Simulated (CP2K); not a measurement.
# GeH3SF (SMILES [F][GeH2][SH]): PM3

What is the energy difference between two shapes of GeH3SF at PM3? 

The calculation is run with CP2K 2026.2.

1 further run of the same task is left out (it didn't finish).

## Step 1: The system as given

GeH3SF: 6 atoms, total charge 0, spin state singlet. As SMILES, `[F][GeH2][SH]`. Geometry: relaxed at PBE0-D4/def2-TZVP. This is one conformer, not always the lowest.

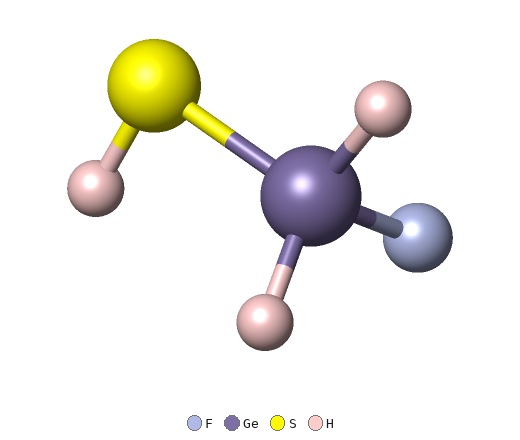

Viewed from a chosen angle; fluorine light blue, germanium purple, sulfur yellow, hydrogen pink.

## Step 2: Energy and forces at PM3

Input file mol.inp:

```
&GLOBAL
   PROJECT_NAME mol
   RUN_TYPE ENERGY_FORCE
   PRINT_LEVEL MEDIUM
&END GLOBAL

&FORCE_EVAL
   METHOD QUICKSTEP
   &DFT
      &QS
         METHOD PM3
         EPS_DEFAULT 1.0E-10
         &SE
            &COULOMB
               CUTOFF [angstrom] 50
               RC_RANGE [angstrom] 0
            &END COULOMB
            &EXCHANGE
               CUTOFF [angstrom] 50
               RC_RANGE [angstrom] 0
            &END EXCHANGE
         &END SE
      &END QS
      &POISSON
         PERIODIC NONE
         POISSON_SOLVER ANALYTIC
      &END POISSON
      &SCF
         SCF_GUESS ATOMIC
         EPS_SCF 1.0E-06
         MAX_SCF 30
         &OT
            MINIMIZER DIIS
            PRECONDITIONER FULL_ALL
         &END OT
         &OUTER_SCF
            EPS_SCF 1.0E-06
            MAX_SCF 10
         &END OUTER_SCF
      &END SCF
      &PRINT
         &MOMENTS
            PERIODIC F
            REFERENCE COM
            MAX_MOMENT 1
         &END MOMENTS
         &MO_CUBES
            NLUMO 3
            NHOMO -1
            WRITE_CUBE F
         &END MO_CUBES
         &HIRSHFELD OFF
         &END HIRSHFELD
      &END PRINT
   &END DFT
   &SUBSYS
      &CELL
         ABC 13.1 12.6 13.1
         PERIODIC NONE
      &END CELL
      &COORD
         SCALED T
         F    0.38090076   0.51925000   0.51783588
         Ge   0.50076336   0.51134524   0.46098092
         S    0.61909924   0.54047222   0.57677481
         H    0.50693130   0.39867857   0.41749237
         H    0.50587786   0.60132143   0.38272901
         H    0.61184733   0.44282143   0.61727099
      &END COORD
   &END SUBSYS
   &PRINT
      &FORCES ON
      &END FORCES
   &END PRINT
&END FORCE_EVAL
```

Command:

```bash
$ OMP_NUM_THREADS=1 cp2k.psmp -i mol.inp -o mol.out
```

Standard output:

```text
CP2K| version string:                                       CP2K version 2026.2
[...]
 GLOBAL| Method name                                                        CP2K
[...]
 GLOBAL| Run type                                                   ENERGY_FORCE
[...]
                             - Atoms:                                          6
[...]
                             - Spherical basis functions:                     15
[...]
 Number of electrons:                                                         20
[...]
     1 OT DIIS     0.15E+00    0.0     0.38670717       -25.8526240788 -2.59E+01
[...]
     5 OT DIIS     0.15E+00    0.0     0.00000075       -27.9598467834 -2.29E-10
  *** SCF run converged in     5 steps ***
  Core-core repulsion energy [eV]:                            722.68384825885630
  Core Hamiltonian energy [eV]:                             -1255.71019789504771
  Two-electron integral energy [eV]:                         -455.59954751561060
  Electronic energy [eV]:                                   -1483.50997165285276
  Total energy [eV]:                                         -760.82612339399668
  Atomic reference energy [eV]:                               758.56415241968989
  Heat of formation [kcal/mol]:                               -52.16229398017758
[...]
 SE_DIPOLE| Moment [Debye]         -0.83230729       1.51357648       1.29494015
 SE_DIPOLE| Derivative [a.u.]       0.00000000       0.00000000       0.00000000
 *** WARNING in qs_scf_post_se.F:140 :: Printing of MO cube files not ***
 *** implemented for Semi-Empirical method.                           ***
 ENERGY| Total FORCE_EVAL ( QS ) energy [hartree]            -27.959846783433658
 FORCES| Atomic forces [hartree/bohr]
 FORCES|   Atom     x               y               z               |f|
 FORCES|      1 -3.05487963E-03 -4.05501821E-05 -1.53939835E-04   3.05902458E-03
 FORCES|      2 -1.65137228E-02 -2.05299058E-03 -1.04123611E-02   1.96299535E-02
 FORCES|      3  1.30519143E-02 -5.86075587E-03  1.29805564E-02   1.93182756E-02
 FORCES|      4  1.82876178E-03  6.40406151E-03 -2.40880828E-03   7.08228288E-03
 FORCES|      5  1.80301243E-03 -5.54059266E-03 -2.72484636E-04   5.83294683E-03
 FORCES|      6  2.88491388E-03  7.09082778E-03  2.67037378E-04   7.65988745E-03
 FORCES| Sum    -1.52655666E-16  6.24500451E-17 -2.49800181E-16
 FORCES| Total atomic force                                       2.99339090E-16
[...]
```

It took 0.89 s on 1 thread of Arm Neoverse N1, shared host; peak memory 0.14 GiB.

## Step 3: The distorted shape, same level

Input file qs.inp:

```
&GLOBAL
 PROJECT qs
 RUN_TYPE ENERGY_FORCE
 PRINT_LEVEL MEDIUM
&END
&FORCE_EVAL
 METHOD Quickstep
 &DFT
  &QS
   METHOD PM3
   EPS_DEFAULT 1.0E-10
   &SE
    &COULOMB
     CUTOFF [angstrom] 50
     RC_RANGE [angstrom] 0
    &END
    &EXCHANGE
     CUTOFF [angstrom] 50
     RC_RANGE [angstrom] 0
    &END
   &END
  &END
  # cluster boundary conditions
  &POISSON
   PERIODIC NONE
   POISSON_SOLVER ANALYTIC
  &END
  &SCF
   SCF_GUESS ATOMIC
   EPS_SCF 1.0E-06
   MAX_SCF 30
   &OT
    MINIMIZER DIIS
    PRECONDITIONER FULL_ALL
   &END
   &OUTER_SCF
    EPS_SCF 1.0E-06
    MAX_SCF 10
   &END
  &END
  # extra output
  &PRINT
   &MOMENTS
    PERIODIC F
    REFERENCE COM
    MAX_MOMENT 1
   &END
   &MO_CUBES
    NLUMO 3
    NHOMO -1
    WRITE_CUBE F
   &END
   &HIRSHFELD OFF
   &END
  &END
 &END
 # structure
 &SUBSYS
  &CELL
   ABC 13.1 12.6 13.1
   PERIODIC NONE
  &END
  &COORD
   SCALED T
   F    0.38147447   0.52201190   0.51821550
   Ge   0.50294760   0.51042643   0.46219977
   S    0.61852553   0.53819325   0.57456321
   H    0.51080393   0.39818460   0.41593282
   H    0.50658172   0.60181540   0.38236565
   H    0.61175088   0.44329000   0.61763435
  &END
 &END
 &PRINT
  &FORCES ON
  &END
 &END
&END
```

Command:

```bash
$ OMP_NUM_THREADS=1 cp2k.psmp qs.inp > qs.out
```

Standard output:

```text
CP2K| version string:                                       CP2K version 2026.2
[...]
 GLOBAL| Method name                                                        CP2K
[...]
 GLOBAL| Run type                                                   ENERGY_FORCE
[...]
                             - Atoms:                                          6
[...]
                             - Spherical basis functions:                     15
[...]
 Number of electrons:                                                         20
[...]
     1 OT DIIS     0.15E+00    0.0     0.38491950       -25.8604611889 -2.59E+01
[...]
     5 OT DIIS     0.15E+00    0.0     0.00000075       -27.9571843051 -2.39E-10
  *** SCF run converged in     5 steps ***
  Core-core repulsion energy [eV]:                            724.88296957722866
  Core Hamiltonian energy [eV]:                             -1256.14940260518665
  Two-electron integral energy [eV]:                         -458.97448129552697
  Electronic energy [eV]:                                   -1485.63664325295008
  Total energy [eV]:                                         -760.75367367572153
  Atomic reference energy [eV]:                               758.56415241968989
  Heat of formation [kcal/mol]:                               -50.49156365411216
[...]
 SE_DIPOLE| Moment [Debye]         -0.94629658       1.54279420       1.25043658
 SE_DIPOLE| Derivative [a.u.]       0.00000000       0.00000000       0.00000000
 *** WARNING in qs_scf_post_se.F:140 :: Printing of MO cube files not ***
 *** implemented for Semi-Empirical method.                           ***
 ENERGY| Total FORCE_EVAL ( QS ) energy [hartree]            -27.957184305161867
 FORCES| Atomic forces [hartree/bohr]
 FORCES|   Atom     x               y               z               |f|
 FORCES|      1  5.70740789E-03 -3.25692132E-03 -4.80360276E-03   8.13981823E-03
 FORCES|      2 -2.90214343E-02  1.26662184E-03 -1.73636371E-02   3.38429294E-02
 FORCES|      3  1.95748312E-02 -6.23906536E-04  1.76664341E-02   2.63754842E-02
 FORCES|      4 -1.16859524E-03  8.89041355E-03 -4.54062825E-04   8.97837630E-03
 FORCES|      5  2.41864629E-03 -1.00213577E-02  3.74443284E-03   1.09680553E-02
 FORCES|      6  2.48914423E-03  3.74515017E-03  1.21043569E-03   4.65694571E-03
 FORCES| Sum    -1.38777878E-16 -8.32667268E-17  1.38777878E-16
 FORCES| Total atomic force                                       2.13194622E-16
[...]
```

It took 0.87 s on 1 thread of Arm Neoverse N1, shared host; peak memory 0.14 GiB.

## Step 4: What came out

At PM3:

| quantity | value |
| --- | --- |
| first shape: total energy | -27.95985 Eh |
| first shape: dipole moment | 2.16 D |
| first shape: heat of formation at this unrelaxed shape | -52.2 kcal/mol |
| first shape: largest force on an atom | 1.009 eV/Å |
| distorted shape: total energy | -27.95718 Eh |
| distorted shape: dipole moment | 2.20 D |
| distorted shape: heat of formation at this unrelaxed shape | -50.5 kcal/mol |
| distorted shape: largest force on an atom | 1.740 eV/Å |
| energy change with the atoms displaced | 0.072 eV |

What this shows: With the atoms displaced the energy rises by 0.07 eV (1.7 kcal/mol). The first shape isn't relaxed at this level, so the change isn't measured from a minimum. The largest force (first shape) is 1.01 eV/Å: the shape isn't a stationary point for this species at this level.
